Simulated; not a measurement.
# Sc4Be: a trial structure relaxed, part 3 of 3

Where does this trial cell of Sc4Be go when cell and atoms are let free?

DFT PBE, scalar-relativistic, plane waves, PAW.

## 4. Spin check on a coarse mesh

input.yaml

```yaml
crystal:
  lattice:
    - [4.923917326, 0.0, 0.0]
    - [0.0, 4.923917326, 0.0]
    - [0.0, 0.0, 4.923917326]
  atoms:
    - { symbol: Sc, position: [0.277707423, 0.277707423, 0.277707423], spin: 1.0 }
    - { symbol: Sc, position: [0.722292577, 0.722292577, 0.277707423], spin: 1.0 }
    - { symbol: Sc, position: [0.277707423, 0.722292577, 0.722292577], spin: 1.0 }
    - { symbol: Sc, position: [0.722292577, 0.277707423, 0.722292577], spin: 1.0 }
    - { symbol: Be, position: [0.0, 0.0, 0.0] }
basis:
  ecutwfc: 420
kpoints:
  mp_grid: { grid: [4, 4, 4] }
hamiltonian:
  xc: pbe
scf:
  occupations: { method: gaussian, width: 0.1 }
  lower_state_search: "off"
output:
  forces: true
  stress: true
  eigenvalues: true
  populations: true
magnetization:
  spin_polarized: true
```

Run with:

```sh
$ dft run input.yaml --threads 1 --pin off --max-ram 2048MiB --backend cpu --events-out ev --progress --plain --runs-dir out
```

Output, cut to the lines that bear on the results:

```text
[...]
SCF converged after 15 iterations
Magnetization: 1.5531 μB (23.7765 up, 22.2235 down)
Absolute magnetization: 1.5573 μB (∫|ρ↑−ρ↓|, with the PAW one-centre terms)
Spin contamination: 0.0228 ħ² per cell (⟨S²⟩ above its minimum at these occupations)
[...]
       -0.000000       0.318290      -0.000000
       -0.000000       0.000000       0.318290
  P = ⅓ Tr σ = 0.3183 GPa (3.183 kbar)
--- Band table (eV; the first three rows and the last of 20) ---
[...]
--- Löwdin populations: 5 sites ---
  site symbol       q [e]    m [muB]
     0     Sc     10.9398     0.3483
     1     Sc     10.9398     0.3483
     2     Sc     10.9398     0.3483
     3     Sc     10.9398     0.3483
     4     Be      1.0829     0.0258
  spilling = 0.025176 (of n_electrons = 46.000000)
```

Run time: 6.1 s. Hardware: 1 thread of Intel Xeon 6975P-C (Granite Rapids), shared host; peak memory 0.39 GiB.

By site:

```csv
atom,moment in the atom's sphere (μB),Löwdin electrons
Sc1,0.16,10.94
Sc2,0.16,10.94
Sc3,0.16,10.94
Sc4,0.16,10.94
Be5,0.05,1.08
```

The Löwdin counts miss 1.16 of the 46 electrons, which the atomic orbitals do not span, so they are no charges.

The same cell is solved with trial moments on Sc. The largest site moment that stays is 0.16 μB and the cell's total 1.55 μB. The workflow keeps spin only above 0.25 μB on a site, so the next run goes without spin, although a moment survived, so a magnetic state may lie a little lower.

## 5. Full relaxation

The end of the coarse run is made exact in the group found at a tolerance of 0.06 Å and reduced to its primitive cell.

input.yaml

```yaml
crystal:
  lattice:
    - [4.923917326, 0.0, 0.0]
    - [0.0, 4.923917326, 0.0]
    - [0.0, 0.0, 4.923917326]
  atoms:
    - { symbol: Sc, position: [0.277707423, 0.277707423, 0.277707423] }
    - { symbol: Sc, position: [0.722292577, 0.722292577, 0.277707423] }
    - { symbol: Sc, position: [0.277707423, 0.722292577, 0.722292577] }
    - { symbol: Sc, position: [0.722292577, 0.277707423, 0.722292577] }
    - { symbol: Be, position: [0.0, 0.0, 0.0] }
basis:
  ecutwfc: 420
kpoints:
  mp_grid: { grid: [8, 8, 8] }
hamiltonian:
  xc: pbe
scf:
  occupations: { method: gaussian, width: 0.1 }
output:
  forces: true
  stress: true
  eigenvalues: true
  write_density: true
  write_potential: true
  elf: true
  volumetric_format: npy
relax:
  adjacent_minimum: "off"
  f_tol: 0.01
  max_steps: 80
  cell: { stress_tol: 0.05 }
```

Run with:

```sh
$ dft run input.yaml --threads 1 --pin off --max-ram 2048MiB --backend cpu --events-out ev --progress --plain --runs-dir out
```

Output:

```text
Warning: RAYON_NUM_THREADS=1 ignored (pool sized by the plan → 1); use --threads N
[... 9 set-up lines as earlier in the session ...]
Crystal: 5 atoms, lattice volume = 119.380 Å³
Basis set: ecut = 420 eV, 2325 PW (Γ), exchange–correlation on 72×72×72 points (8 copies of the dense FFT grid, shifted against one another)
Bands: 28, of which v1, the nominal top of the filled ones, is band 23 counted from 1 (22 counted from 0)
[... 1 set-up line as earlier in the session ...]
Space group: P-43m (ITA 215), of the structure as read, at distance tolerance 4.9e-5 Å
k-points: 35 of 512 (time reversal used)
[... 8 set-up lines as earlier in the session ...]
SCF iter   1: F=—  HF=-8633.360231 eV  |F-HF|=—  |Δ(HF+E_count)|=         —  Δρ=5.64e-3  dr2=3.97e-2  ethr=1.77e-3  ⟨swp⟩=6.2  Hψ=4381  notcnv=0
preconditioner: auto → Kerker (q_TF=auto, 2.327 Å⁻¹)  [metal: Δε(μ)=0.014 eV  Ē_g=2.226 eV  σ=0.100 eV  W_gap=0.08  n_scr=26 (ndim 8)  ℏωp=12.7 eV  f_vac=0.000  D(μ)=11.71/eV (n_scr^D=146)]
SCF iter   2: F=—  HF=-8633.357705 eV  |F-HF|=—  |Δ(HF+E_count)|=   2.53e-3  Δρ=3.42e-3  dr2=1.53e-2  ethr=8.62e-5  ⟨swp⟩=1.2  Hψ=1270  notcnv=0
SCF iter   3: F=—  HF=-8633.356219 eV  |F-HF|=—  |Δ(HF+E_count)|=   1.49e-3  Δρ=4.65e-4  dr2=3.81e-4  ethr=3.33e-5  ⟨swp⟩=2.0  Hψ=1155  notcnv=0
SCF iter   4: F=—  HF=-8633.356185 eV  |F-HF|=—  |Δ(HF+E_count)|=   3.42e-5  Δρ=1.36e-4  dr2=3.05e-5  ethr=8.29e-7  ⟨swp⟩=2.1  Hψ=1401  notcnv=0
SCF iter   5: F=—  HF=-8633.356013 eV  |F-HF|=—  |Δ(HF+E_count)|=   1.72e-4  Δρ=3.04e-5  dr2=1.24e-6  ethr=6.62e-8  ⟨swp⟩=2.5  Hψ=1330  notcnv=0
SCF iter   6: F=-8633.356013 eV  HF=-8633.356013 eV  |F-HF|=1.40e-9  |Δ(HF+E_count)|=   6.36e-8  Δρ=6.21e-6  dr2=4.74e-8  ethr=2.17e-10  ⟨swp⟩=10.1  Hψ=6417  notcnv=0
SCF 1 converged in 6 iterations: F = -8633.356013 eV  dr2 = 4.74e-8
relax step   1: F+E_penalty+E_count = -8633.35601322 eV  Δ(F+E_penalty+E_count) = +0.000e0 eV  max|allowed force component| = 2.668e-2 eV/Å  Δτ_max = 0.0000 Å  P = +0.238 GPa  Ω = 119.380 Å³  (6 SCF iters, dr2 threshold 1.00e-7 eV, accepted)
Crystal: 5 atoms, lattice volume = 120.053 Å³
[... 2 set-up lines as earlier in the session ...]
iter 1 solved again at ethr=1.30e-5 eV; its pass at ethr=3.10e-3 eV (dr2=5.97e-3 eV) is discarded
SCF iter   1: F=—  HF=-8633.357748 eV  |F-HF|=—  |Δ(HF+E_count)|=         —  Δρ=1.16e-3  dr2=5.69e-3  ethr=1.30e-5  ⟨swp⟩=1.0  Hψ=4483  notcnv=0
preconditioner: auto → Kerker (q_TF=auto, 2.325 Å⁻¹)  [metal: Δε(μ)=0.001 eV  Ē_g=2.204 eV  σ=0.100 eV  W_gap=0.00  n_scr=26 (ndim 8)  ℏωp=12.7 eV  f_vac=0.000  D(μ)=11.67/eV (n_scr^D=146)]
SCF iter   2: F=—  HF=-8633.356868 eV  |F-HF|=—  |Δ(HF+E_count)|=   8.80e-4  Δρ=4.79e-4  dr2=1.04e-3  ethr=1.24e-5  ⟨swp⟩=1.8  Hψ=1048  notcnv=0
SCF iter   3: F=—  HF=-8633.356690 eV  |F-HF|=—  |Δ(HF+E_count)|=   1.79e-4  Δρ=6.68e-5  dr2=1.03e-5  ethr=2.26e-6  ⟨swp⟩=2.0  Hψ=1207  notcnv=0
SCF iter   4: F=—  HF=-8633.356536 eV  |F-HF|=—  |Δ(HF+E_count)|=   1.54e-4  Δρ=1.83e-5  dr2=6.27e-7  ethr=2.24e-8  ⟨swp⟩=2.0  Hψ=1185  notcnv=0
SCF iter   5: F=-8633.356536 eV  HF=-8633.356536 eV  |F-HF|=9.74e-9  |Δ(HF+E_count)|=   1.42e-8  Δρ=4.47e-6  dr2=3.36e-8  ethr=3.07e-10  ⟨swp⟩=8.9  Hψ=6202  notcnv=0
SCF 2 converged in 5 iterations: F = -8633.356536 eV  dr2 = 3.36e-8
relax step   2: F+E_penalty+E_count = -8633.35653632 eV  Δ(F+E_penalty+E_count) = -5.231e-4 eV  max|allowed force component| = 1.880e-2 eV/Å  Δτ_max = 0.0062 Å  P = -0.021 GPa  Ω = 120.053 Å³  energy of the carried Pulay correction = -9.626e-5 eV  (5 SCF iters, dr2 threshold 1.41e-7 eV, accepted)
Crystal: 5 atoms, lattice volume = 120.304 Å³
Basis set: ecut = 420 eV, 2373 PW (Γ), exchange–correlation on 72×72×72 points (8 copies of the dense FFT grid, shifted against one another)
iter 1 solved again at ethr=4.08e-6 eV; its pass at ethr=3.10e-3 eV (dr2=1.88e-3 eV) is discarded
SCF iter   1: F=—  HF=-8633.357017 eV  |F-HF|=—  |Δ(HF+E_count)|=         —  Δρ=6.67e-4  dr2=1.82e-3  ethr=4.08e-6  ⟨swp⟩=1.1  Hψ=4466  notcnv=0
preconditioner: auto → Kerker (q_TF=auto, 2.324 Å⁻¹)  [metal: Δε(μ)=0.008 eV  Ē_g=2.209 eV  σ=0.100 eV  W_gap=0.04  n_scr=26 (ndim 8)  ℏωp=12.7 eV  f_vac=0.000  D(μ)=12.06/eV (n_scr^D=170)]
SCF iter   2: F=—  HF=-8633.356749 eV  |F-HF|=—  |Δ(HF+E_count)|=   2.68e-4  Δρ=2.93e-4  dr2=3.73e-4  ethr=3.96e-6  ⟨swp⟩=1.8  Hψ=1027  notcnv=0
SCF iter   3: F=—  HF=-8633.356684 eV  |F-HF|=—  |Δ(HF+E_count)|=   6.44e-5  Δρ=4.57e-5  dr2=6.07e-6  ethr=8.11e-7  ⟨swp⟩=2.0  Hψ=1199  notcnv=0
SCF iter   4: F=—  HF=-8633.356499 eV  |F-HF|=—  |Δ(HF+E_count)|=   1.85e-4  Δρ=1.46e-5  dr2=4.85e-7  ethr=1.32e-8  ⟨swp⟩=2.0  Hψ=1165  notcnv=0
SCF iter   5: F=—  HF=-8633.356499 eV  |F-HF|=—  |Δ(HF+E_count)|=   9.58e-8  Δρ=3.50e-6  dr2=2.62e-8  ethr=1.05e-9  ⟨swp⟩=2.0  Hψ=1162  notcnv=0
SCF iter   6: F=-8633.356499 eV  HF=-8633.356499 eV  |F-HF|=4.55e-11  |Δ(HF+E_count)|=   5.05e-9  Δρ=6.00e-7  dr2=4.66e-10  ethr=4.80e-11  ⟨swp⟩=6.3  Hψ=4725  notcnv=0
SCF 3 converged in 6 iterations: F = -8633.356499 eV  dr2 = 4.66e-10
relax step   3: F+E_penalty+E_count = -8633.35649874 eV  Δ(F+E_penalty+E_count) = +3.758e-5 eV  max|allowed force component| = 1.125e-2 eV/Å  Δτ_max = 0.0041 Å  P = -0.117 GPa  Ω = 120.304 Å³  energy of the carried Pulay correction = -1.319e-4 eV  (6 SCF iters, dr2 threshold 2.21e-8 eV, rejected (line search))
Crystal: 5 atoms, lattice volume = 120.023 Å³
iter 1 solved again at ethr=9.17e-7 eV; its pass at ethr=3.10e-3 eV (dr2=4.22e-4 eV) is discarded
SCF iter   1: F=—  HF=-8633.356914 eV  |F-HF|=—  |Δ(HF+E_count)|=         —  Δρ=3.24e-4  dr2=4.14e-4  ethr=9.17e-7  ⟨swp⟩=1.1  Hψ=4474  notcnv=0
preconditioner: auto → Kerker (q_TF=auto, 2.325 Å⁻¹)  [metal: Δε(μ)=0.004 eV  Ē_g=2.208 eV  σ=0.100 eV  W_gap=0.02  n_scr=26 (ndim 8)  ℏωp=12.7 eV  f_vac=0.000  D(μ)=11.86/eV (n_scr^D=170)]
SCF iter   2: F=—  HF=-8633.356857 eV  |F-HF|=—  |Δ(HF+E_count)|=   5.69e-5  Δρ=1.50e-4  dr2=9.28e-5  ethr=9.00e-7  ⟨swp⟩=1.7  Hψ=1020  notcnv=0
SCF iter   3: F=—  HF=-8633.356682 eV  |F-HF|=—  |Δ(HF+E_count)|=   1.75e-4  Δρ=2.56e-5  dr2=1.76e-6  ethr=2.02e-7  ⟨swp⟩=2.0  Hψ=1190  notcnv=0
SCF iter   4: F=—  HF=-8633.356703 eV  |F-HF|=—  |Δ(HF+E_count)|=   2.16e-5  Δρ=8.66e-6  dr2=1.64e-7  ethr=3.83e-9  ⟨swp⟩=2.0  Hψ=1161  notcnv=0
SCF iter   5: F=—  HF=-8633.356703 eV  |F-HF|=—  |Δ(HF+E_count)|=   3.28e-8  Δρ=1.99e-6  dr2=7.99e-9  ethr=3.57e-10  ⟨swp⟩=2.0  Hψ=1155  notcnv=0
SCF iter   6: F=—  HF=-8633.356703 eV  |F-HF|=—  |Δ(HF+E_count)|=   1.33e-9  Δρ=3.52e-7  dr2=1.66e-10  ethr=1.74e-11  ⟨swp⟩=2.0  Hψ=1239  notcnv=0
SCF iter   7: F=-8633.356703 eV  HF=-8633.356703 eV  |F-HF|=1.82e-12  |Δ(HF+E_count)|=  2.00e-11  Δρ=7.75e-8  dr2=9.34e-12  ethr=1.00e-12  ⟨swp⟩=5.1  Hψ=3849  notcnv=0
SCF 4 converged in 7 iterations: F = -8633.356703 eV  dr2 = 9.34e-12
relax step   4: F+E_penalty+E_count = -8633.35670327 eV  Δ(F+E_penalty+E_count) = -1.669e-4 eV  max|allowed force component| = 4.080e-3 eV/Å  Δτ_max = 0.0020 Å  P = -0.010 GPa  Ω = 120.023 Å³  energy of the carried Pulay correction = -9.191e-5 eV  (7 SCF iters, accepted)
[... 1 set-up line as earlier in the session ...]
iter 1 solved again at ethr=2.22e-6 eV; its pass at ethr=3.10e-3 eV (dr2=1.02e-3 eV) is discarded
SCF iter   1: F=—  HF=-8633.356931 eV  |F-HF|=—  |Δ(HF+E_count)|=         —  Δρ=6.29e-6  dr2=7.21e-9  ethr=2.22e-6  ⟨swp⟩=2.8  Hψ=6121  notcnv=0
eigensolver tolerance schedule: the retry pair's looser diagonalisation over-reported the residual by 141359.80 of it (diagonalisation noise at an unbounded share of the residual, at the tolerance the schedule requests for it); recorded, not acted on — ethr = c·dr2/N_el stays at c = 1.0e-1
preconditioner: auto → Kerker (q_TF=auto, 2.325 Å⁻¹)  [metal: Δε(μ)=0.005 eV  Ē_g=2.209 eV  σ=0.100 eV  W_gap=0.03  n_scr=26 (ndim 8)  ℏωp=12.7 eV  f_vac=0.000  D(μ)=11.90/eV (n_scr^D=170)]
SCF iter   2: F=—  HF=-8633.356797 eV  |F-HF|=—  |Δ(HF+E_count)|=   1.34e-4  Δρ=4.67e-6  dr2=3.89e-9  ethr=1.57e-11  ⟨swp⟩=3.3  Hψ=2441  notcnv=0
SCF iter   3: F=—  HF=-8633.356797 eV  |F-HF|=—  |Δ(HF+E_count)|=   2.75e-9  Δρ=1.40e-6  dr2=4.51e-10  ethr=8.45e-12  ⟨swp⟩=2.1  Hψ=1796  notcnv=0
SCF iter   4: F=-8633.356797 eV  HF=-8633.356797 eV  |F-HF|=9.09e-12  |Δ(HF+E_count)|=  2.69e-10  Δρ=1.17e-7  dr2=1.28e-11  ethr=1.00e-12  ⟨swp⟩=4.1  Hψ=4342  notcnv=0
SCF 5 converged in 4 iterations: F = -8633.356797 eV  dr2 = 1.28e-11
relax step   5: F+E_penalty+E_count = -8633.35679746 eV  Δ(F+E_penalty+E_count) = -9.419e-5 eV  max|allowed force component| = 4.080e-3 eV/Å  Δτ_max = 0.0000 Å  P = -0.010 GPa  Ω = 120.023 Å³  stress off target by 9.84e-3 GPa  SCF on the basis re-selected at this cell (its energy is not comparable with the rows above)  (4 SCF iters)
basis re-selected at this cell: Δ(F+E_penalty+E_count) = -9.419e-5 eV, ΔP = -0.000 GPa vs the last step (what re-selecting the basis moved, of the pressure what is left beyond the Pulay correction that the steps carried, after the strain that the cell walked since its last selection, with what the two solves' SCF thresholds leave and, on support functions, any second-order correction that the steps lacked; it is no measure of the basis error at this ecutwfc). This SCF's stress stands 9.84e-3 GPa from its target on what of the cell is left free (relax.cell.stress_tol is 5.00e-2 GPa) and its largest allowed force component is 4.08e-3 eV/Å (relax.f_tol is 1.00e-2 eV/Å): within both
SCF converged after 4 iterations
Free energy (F): -8633.356797 eV
Harris-Foulkes:  -8633.356797 eV  (|F-HF|=9.09e-12)
Internal energy: -8633.297289 eV  (E = F + TS)
E sigma→0 (E₀):  -8633.327043 eV
Entropy (-TS):   -0.059509 eV (-11.902 meV/atom)
Fermi energy:    7.667432 eV
--- Per-component energies (eV) ---
  E_band       = -737.019194
  E_kinetic    = 1057.213178
  E_local      = -3709.339351  (includes V_loc(G=0)·N_el)
  E_nonlocal   = 339.436639
  E_hartree    = 1286.900438
  E_xc         = -433.130961
  E_vxc        = -532.096780  (∫ρ·V_xc dr)
  E_paw        = -3881.866128  (= ΣΔE_a)
  E_vpaw       = -466.033978  (= ΣTr[D̂ρ^β])
  E_aug_tail   = 0.000039  (compensation charges beyond the density's cutoff)
  E_ewald      = -3292.511141
  E_smearing   = -0.059509  (= −TS)
  E_closure    = 0.000000  (closes the sum)
  Σ components = -8633.356797   (vs F -8633.356797, Δ=0.00e0)
--- Forces (eV/Å), atoms counted from 1 ---
  atom   1  Sc    -0.00407980    -0.00407980    -0.00407980
  atom   2  Sc     0.00407980     0.00407980    -0.00407980
  atom   3  Sc    -0.00407980     0.00407980     0.00407980
  atom   4  Sc     0.00407980    -0.00407980     0.00407980
  atom   5  Be    -0.00000000     0.00000000    -0.00000000
  max |Σ_I F_I| component: 4.05e-17 eV/Å
--- Stress (GPa, compression-positive) ---
       -0.009836       0.000000       0.000000
        0.000000      -0.009836       0.000000
        0.000000       0.000000      -0.009836
  P = ⅓ Tr σ = -0.0098 GPa (-0.098 kbar)
--- Band table (eV; the first three rows and the last of 35) ---
  k-point 0: bands = ["-41.8286", "-41.7743", "-41.7743", "-41.7743", "-20.5779", "-20.5555", "-20.5555", "-20.4405", "-20.4405", "-20.4405", "-20.3995", "-20.3995", "-20.3995", "-20.2759", "-20.2759", "-20.2759", "2.3991", "6.1340", "6.1340", "6.1340", "6.7067", "7.5051", "7.5051", "8.0961", "8.8557", "8.8557", "8.8757", "8.8757"]
  k-point 1: bands = ["-41.8274", "-41.7755", "-41.7743", "-41.7743", "-20.5748", "-20.5519", "-20.5504", "-20.4449", "-20.4449", "-20.4437", "-20.4032", "-20.3945", "-20.3945", "-20.2818", "-20.2768", "-20.2768", "2.5029", "5.9240", "6.2168", "6.2168", "6.7970", "7.5336", "7.5369", "8.0269", "8.7310", "8.7855", "8.8535", "8.9014"]
  k-point 2: bands = ["-41.8243", "-41.7787", "-41.7743", "-41.7743", "-20.5673", "-20.5423", "-20.5358", "-20.4529", "-20.4529", "-20.4527", "-20.4130", "-20.3847", "-20.3847", "-20.2970", "-20.2792", "-20.2792", "2.8060", "5.4074", "6.4446", "6.4446", "6.9641", "7.5968", "7.6309", "7.9098", "8.5556", "8.5953", "8.7296", "8.9494"]
  k-point 34: bands = ["-41.8056", "-41.7819", "-41.7819", "-41.7819", "-20.5869", "-20.5754", "-20.5754", "-20.5754", "-20.4058", "-20.4058", "-20.3581", "-20.3581", "-20.3581", "-20.2848", "-20.2848", "-20.2848", "4.5675", "5.9731", "5.9731", "5.9731", "7.1143", "7.1143", "7.1143", "7.1247", "8.8246", "8.8246", "8.8246", "9.0934"]
--- Relaxed structure (4 steps of the walk, 3 accepted, 1 SCFs on fresh bases) ---
  F+E_penalty+E_count = -8633.35679746 eV   max|allowed force component| = 4.080e-3 eV/Å   (the final SCF, on the basis selected at the relaxed cell)
  cell:  # Å, volume = 120.0227 Å³
    - [4.932735302143302, 1.504632769052528e-35, 8.024708101613482e-35]
    - [4.614207158427752e-35, 4.932735302143302, -8.024708101613483e-35]
    - [8.024708101613482e-35, -8.024708101613483e-35, 4.932735302143302]
  atoms:
    - { symbol: Sc, position: [0.27820112915409856, 0.27820112915409856, 0.27820112915409856] }
    - { symbol: Sc, position: [0.7217988708459013, 0.7217988708459013, 0.27820112915409856] }
    - { symbol: Sc, position: [0.27820112915409856, 0.7217988708459013, 0.7217988708459013] }
    - { symbol: Sc, position: [0.7217988708459013, 0.27820112915409856, 0.7217988708459013] }
    - { symbol: Be, position: [-8.807639127168838e-21, -7.04611130173474e-20, 2.6422917381505304e-20] }
```

Wall time 28 s (1 thread of Intel Xeon 6975P-C (Granite Rapids), shared host); peak memory 0.43 GiB.

Relaxation path:

| step | E - E(step 1) (eV/cell) | largest force component (eV/Å) | pressure (GPa) | volume (Å³) |
| --- | --- | --- | --- | --- |
| 1 | 0.0000 | 0.0267 | 0.24 | 119.38 |
| 2 | -0.0005 | 0.0188 | -0.02 | 120.05 |
| 3 | -0.0005 | 0.0112 | -0.12 | 120.30 |
| 4 | -0.0007 | 0.0041 | -0.01 | 120.02 |
| 5 | -0.0008 | 0.0041 | -0.01 | 120.02 |

Step 1 is the start. Step 5 repeats the geometry before it on a plane-wave basis chosen anew for that cell, so its energy need not be comparable with the rows above. Step 3 was tried and not accepted.

|  | before | after | change |
| --- | --- | --- | --- |
| a (Å) | 4.924 | 4.933 | +0.2 % |
| b (Å) | 4.924 | 4.933 | +0.2 % |
| c (Å) | 4.924 | 4.933 | +0.2 % |
| volume (Å³/atom) | 23.88 | 24.00 | +0.5 % |
| shortest distance (Å) | 2.368 | 2.377 | +0.4 % |
| space group (0.01 Å) | P-43m | P-43m | same |

Forces and stress were held to the start's 24 operations: a distortion of lower symmetry was not tested.

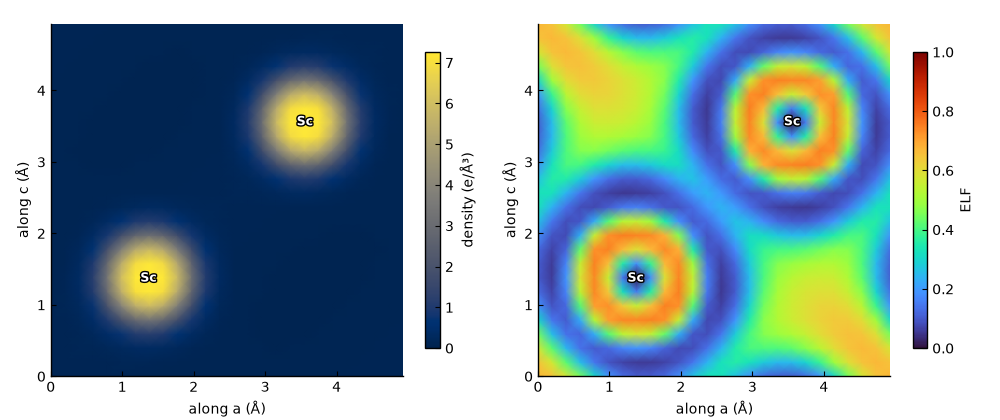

Density (left) and ELF (right) in a lattice plane of the grid's cell (edges 4.93 and 4.93 Å, at 0.278 of the third edge), which holds Sc. Only atoms in the plane are labelled. Both are smooth fields of the valence electrons: close to the nuclei they are not physical.

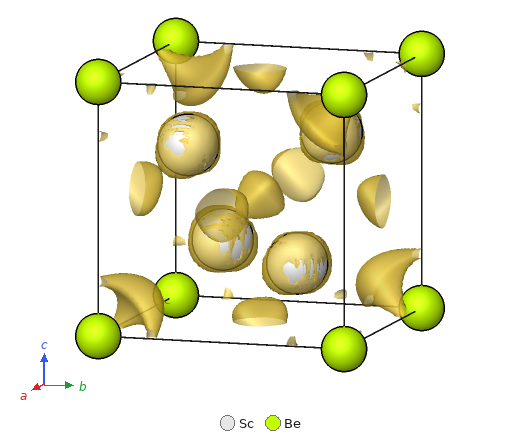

Surface of ELF = 0.74, drawn in one cell.

Maxima of ELF outside the ion cores: 0.88 between the atoms, 1.8 Å from Sc; 0.80 beside Be, off the lines to its neighbours, 1.2 Å from Be.

## 6. What came out

This closing draws on all 3 parts. Changes of volume or cell count from the first structure of part 1.

```
                              quantity                                                                      value
symmetry at the end (tolerance 0.05 Å)                                                space group P-43m (No. 215)
                     conventional cell  a = 4.933 Å, b = 4.933 Å, c = 4.933 Å, α = 90.00°, β = 90.00°, γ = 90.00°
                                volume                                                              24.00 Å³/atom
              energy over the elements                                                              +0.54 eV/atom
                       gap on the mesh                                                               none (metal)
```

**Reading.** The space group P-43m (No. 215) is kept, and the volume per atom grows by 35.6 % from the first guess. The formation energy is positive, so the separate elements lie lower. No finished test with a distortion of lower symmetry is shown, so the end may be a saddle point. Other magnetic orders were not searched.
